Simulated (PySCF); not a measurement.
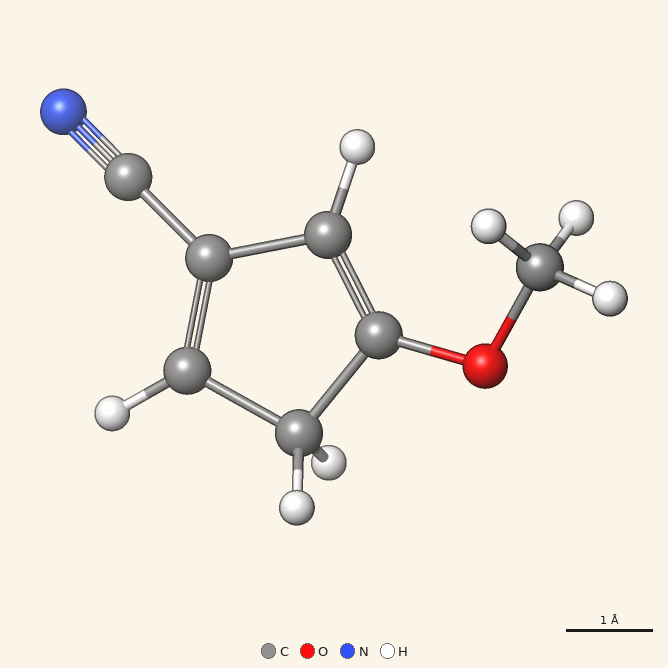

The picture shows a molecular structure as a ball-and-stick model. Multiple sticks mark multiple bonds (one Kekulé form).

Geometry: a frame of a GFN2-xTB molecular-dynamics simulation, not a minimum.

### What is the molecular formula?

C7H7NO, 16 atoms: 7 carbon, 7 hydrogen, 1 nitrogen and 1 oxygen.

### Describe its rings.

Independent rings (smallest set): 1 of 5 members.

### What is its SMILES?

COC1=CC(C#N)=CC1

### Count the bonded pairs by element.

7 C–H, 6 C–C, 2 C–O, 1 C–N.

### Name some functional groups or characteristic bonds that it holds.

Among them: ether, nitrile, alkene.

Cost: the PBE0/pcSseg-1 NMR shielding run behind this (16 atoms in its input) took 80 s on one thread (processor not recorded).
